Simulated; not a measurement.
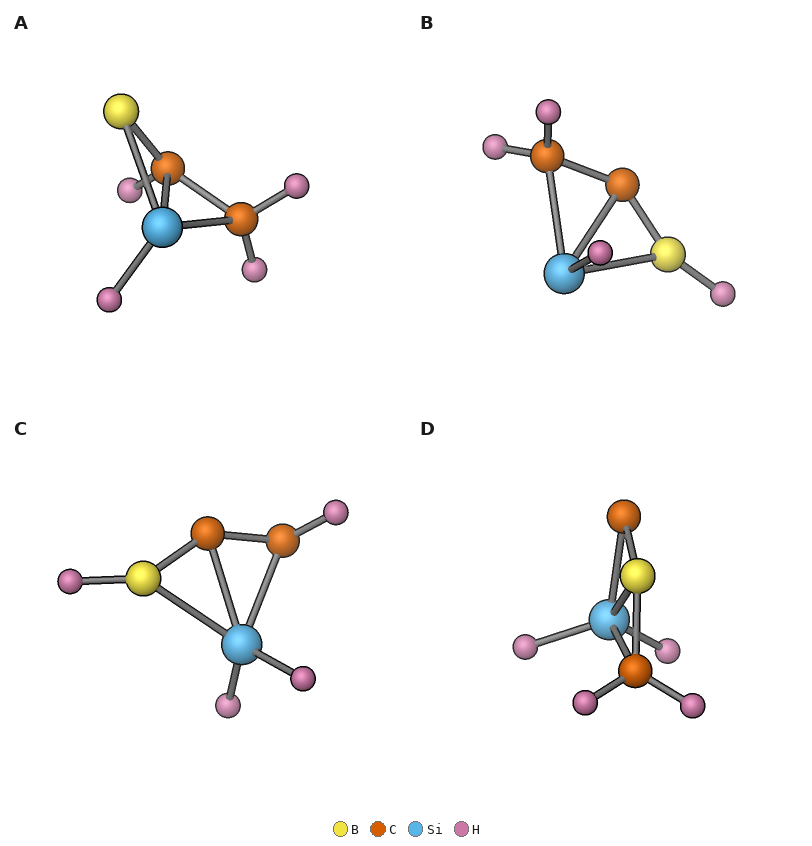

4 stationary structures of one formula. Charge −1, singlet. Geometries: PBE0-D4/def2-TZVPD. Electronic energies: RHF-CCSD(T) (frozen core)/def2-TZVPPD, without zero-point energy. No frequency run is at hand to confirm each as a minimum. Each is one conformer, not always the lowest.

### Which structure is the most stable?

B is lowest (C1); D lies 71.5 kJ/mol above it (Cs), C lies 108.4 kJ/mol above it (C1), A lies 125.7 kJ/mol above it (C1).

Run times: 4 timed runs behind this (CCSD(T)/def2-TZVPPD; inputs of 8 atoms) needed 95 s to 1.9 min of wall time each, on 2 threads of Intel Xeon 6975P-C. The hosts were shared with other jobs. The program was a development build.
